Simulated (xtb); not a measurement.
C2H8Si: frequency calculation (part 1 of 2)

System: C2H8Si.
Method: GFN1-xTB (xtb 6.7.1 later snapshot).

The geometry was optimised with GFN1-xTB.

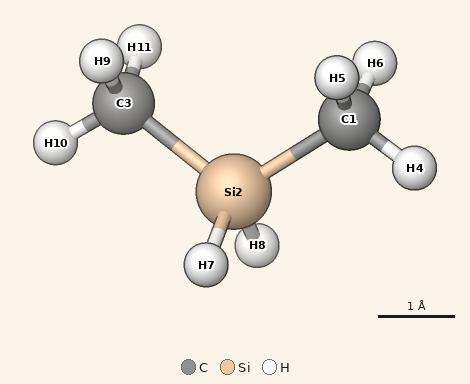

Fig. 1: The structure as given in the input (ball-and-stick view, seen at a tilt; atoms are numbered from 1 in the order of the input).

**The input (input.xyz)**
```
11

C     -1.070447     0.964613    -0.671483
Si    -0.323234    -0.682214    -0.091580
C      1.356159    -0.411804     0.752914
H     -2.042532     0.843958    -1.164376
H     -0.433169     1.492458    -1.392176
H     -1.238023     1.670852     0.151491
H     -0.150470    -1.562554    -1.236599
H     -1.235213    -1.322225     0.843618
H      2.095623     0.058175     0.092266
H      1.816016    -1.344662     1.100414
H      1.290689     0.236403     1.635911
```

**File input.inp**
```
$chrg 0
$spin 0
$hess
   step=0.1
$end
```

Run on 1 thread of Arm Neoverse V1, 24 GiB of memory available, shared host.

Launched with:
```bash
xtb input.xyz --gfn 1 --hess --input input.inp --parallel 1 > xtb.out
```

**Output**
```
* xtb version 6.7.1
   ID    Z sym.   atoms
    1    6 C      1, 3
    2   14 Si     2
    3    1 H      4-11

           -------------------------------------------------
          |                Calculation Setup                |
           -------------------------------------------------

          program call               : xtb input.xyz --gfn 1 --hess --input input.inp --parallel 1
          coordinate file            : input.xyz
          omp threads                :                     1

           -------------------------------------------------
          |                 G F N 1 - x T B                 |
           -------------------------------------------------

      * Hamiltonian:
        H0-scaling (s, p, d)           1.850000    2.250000    2.000000
        zeta-weighting                 0.000000
      * Dispersion:
        s8                             2.400000
        a1                             0.630000
        a2                             5.000000
        s9                             0.000000
      * Repulsion:
        kExp                           1.500000
        rExp                           1.000000
      * Coulomb:
        alpha                          2.000000
        third order                    atomic
        anisotropic                    false
      * Halogen bond correction:
        rad-scale                      1.300000
        damping                        0.440000

          ...................................................
          :                      SETUP                      :
          :.................................................:
          :  # basis functions                  34          :
          :  # atomic orbitals                  33          :
          :  # shells                           23          :
          :  # electrons                        20          :
          :  # halogen bonds                     0          :
          :  max. iterations                   250          :
          :  Hamiltonian                  GFN1-xTB          :
          :  restarted?                      false          :
          :  GBSA solvation                  false          :
          :  PC potential                    false          :
          :  electronic temp.          300.0000000     K    :
          :  accuracy                    1.0000000          :
          :  -> integral cutoff          0.2500000E+02      :
          :  -> integral neglect         0.1000000E-07      :
          :  -> SCF convergence          0.1000000E-05 Eh   :
          :  -> wf. convergence          0.2000000E-04 e    :
          :  Broyden damping             0.4000000          :
          :  net charge                          0          :
          :  unpaired electrons                  0          :
          ...................................................

 iter      E             dE          RMSdq      gap      omega  full diag
   1    -10.5220784 -0.105221E+02  0.710E+00    7.08       0.0  T
   2    -10.5312449 -0.916652E-02  0.430E+00    7.15       1.0  T
   3    -10.5316115 -0.366644E-03  0.375E-01    7.23       1.0  T
   4    -10.5321608 -0.549311E-03  0.438E-02    7.22       1.0  T
   5    -10.5321863 -0.255019E-04  0.169E-02    7.20       1.8  T
   6    -10.5321889 -0.253311E-05  0.646E-03    7.21       4.7  T
   7    -10.5321892 -0.332710E-06  0.620E-04    7.21      48.6  T
   8    -10.5321892 -0.266237E-08  0.398E-05    7.21     758.0  T
   9    -10.5321892 -0.164135E-10  0.442E-06    7.21    6828.8  T

   *** convergence criteria satisfied after 9 iterations ***

         #    Occupation            Energy/Eh            Energy/eV
      -------------------------------------------------------------
         1        2.0000           -0.6408038             -17.4372
       ...           ...                  ...                  ...
         4        2.0000           -0.5157686             -14.0348
         5        2.0000           -0.5156110             -14.0305
         6        2.0000           -0.5076525             -13.8139
         7        2.0000           -0.5058402             -13.7646
         8        2.0000           -0.4592593             -12.4971
         9        2.0000           -0.4472576             -12.1705
        10        2.0000           -0.4413296             -12.0092 (HOMO)
        11                         -0.1764456              -4.8013 (LUMO)
        12                         -0.1762360              -4.7956
        13                         -0.1433744              -3.9014
        14                         -0.1130535              -3.0763
        15                         -0.1023599              -2.7854
       ...                                ...                  ...
        33                          1.4658329              39.8873
      -------------------------------------------------------------
                  HL-Gap            0.2648840 Eh            7.2079 eV
             Fermi-level           -0.3088876 Eh           -8.4053 eV

 SCC (total)                   0 d,  0 h,  0 min,  0.007 sec
 SCC setup                      ...        0 min,  0.000 sec (  1.221%)
 Dispersion                     ...        0 min,  0.000 sec (  0.560%)
 classical contributions        ...        0 min,  0.000 sec (  0.143%)
 integral evaluation            ...        0 min,  0.001 sec ( 22.345%)
 iterations                     ...        0 min,  0.002 sec ( 31.409%)
 molecular gradient             ...        0 min,  0.003 sec ( 42.024%)
 printout                       ...        0 min,  0.000 sec (  2.065%)

         :::::::::::::::::::::::::::::::::::::::::::::::::::::
         ::                     SUMMARY                     ::
         :::::::::::::::::::::::::::::::::::::::::::::::::::::
         :: total energy             -10.399108251854 Eh    ::
         :: gradient norm              0.000018114054 Eh/a0 ::
         :: HOMO-LUMO gap              7.207859238356 eV    ::
         ::.................................................::
         :: SCC energy               -10.532189193719 Eh    ::
         :: -> electrostatic           0.002930562455 Eh    ::
         :: repulsion energy           0.136018158302 Eh    ::
         :: dispersion energy         -0.002937216436 Eh    ::
         :: halogen bond corr.         0.000000000000 Eh    ::
         :: add. restraining           0.000000000000 Eh    ::
         :: total charge               0.000000000000 e     ::
         :::::::::::::::::::::::::::::::::::::::::::::::::::::

           -------------------------------------------------
          |                Numerical Hessian                |
           -------------------------------------------------
step length          :   0.10000
SCC accuracy         :   0.30000
Hessian scale factor :   1.00000
frozen atoms in %    :   0.00000    0
RMS gradient         :   0.00002
estimated CPU  time      0.01 min

writing file <hessian>, containing the non-mass-weighted Hessian matrix in atomic units (Eₕ/Bohr²).

 projected vibrational frequencies (cm⁻¹)
eigval :       -0.00    -0.00     0.00     0.00     0.00     0.00
eigval :       63.75   114.86   180.30   404.48   511.31   568.49
eigval :      653.43   714.46   718.64   725.88   762.38   785.68
eigval :      862.64  1325.86  1326.58  1428.12  1429.17  1434.78
eigval :     1436.32  2197.90  2202.59  2957.39  2958.25  2983.33
eigval :     2985.00  2995.51  2998.83
           -------------------------------------------------
          |                Property Printout                |
           -------------------------------------------------

    * Orbital Energies and Occupations

         #    Occupation            Energy/Eh            Energy/eV
      -------------------------------------------------------------
         1        2.0000           -0.6408039             -17.4372
         2        2.0000           -0.6144261             -16.7194
         3        2.0000           -0.5839389             -15.8898
         4        2.0000           -0.5157686             -14.0348
         5        2.0000           -0.5156110             -14.0305
         6        2.0000           -0.5076524             -13.8139
         7        2.0000           -0.5058402             -13.7646
         8        2.0000           -0.4592593             -12.4971
         9        2.0000           -0.4472576             -12.1705
        10        2.0000           -0.4413296             -12.0092 (HOMO)
        11                         -0.1764457              -4.8013 (LUMO)
        12                         -0.1762360              -4.7956
        13                         -0.1433745              -3.9014
        14                         -0.1130535              -3.0763
        15                         -0.1023599              -2.7854
        16                         -0.0853932              -2.3237
        17                         -0.0853377              -2.3222
        18                         -0.0575908              -1.5671
        19                         -0.0512235              -1.3939
        20                         -0.0396902              -1.0800
        21                         -0.0276469              -0.7523
       ...                                ...                  ...
        33                          1.4658328              39.8873
      -------------------------------------------------------------
                  HL-Gap            0.2648839 Eh            7.2079 eV
             Fermi-level           -0.3088876 Eh           -8.4053 eV

  Mulliken/CM5 charges         n(s)   n(p)   n(d)
     1     -0.19475 -0.30390   1.011  3.183  0.000
     2      0.22065 -0.05347   1.282  1.893  0.604
     3     -0.19475 -0.30390   1.011  3.183  0.000
     4      0.05266  0.10558   0.947  0.000  0.000
     5      0.05196  0.10494   0.948  0.000  0.000
     6      0.05196  0.10494   0.948  0.000  0.000
     7     -0.07215  0.01517   1.072  0.000  0.000
     8     -0.07215  0.01517   1.072  0.000  0.000
     9      0.05196  0.10494   0.948  0.000  0.000
    10      0.05266  0.10558   0.947  0.000  0.000
    11      0.05196  0.10494   0.948  0.000  0.000

Wiberg/Mayer (AO) data.
largest (>0.10) Wiberg bond orders for each atom

 ---------------------------------------------------------------------------
     #   Z sym  total        # sym  WBO       # sym  WBO       # sym  WBO
```
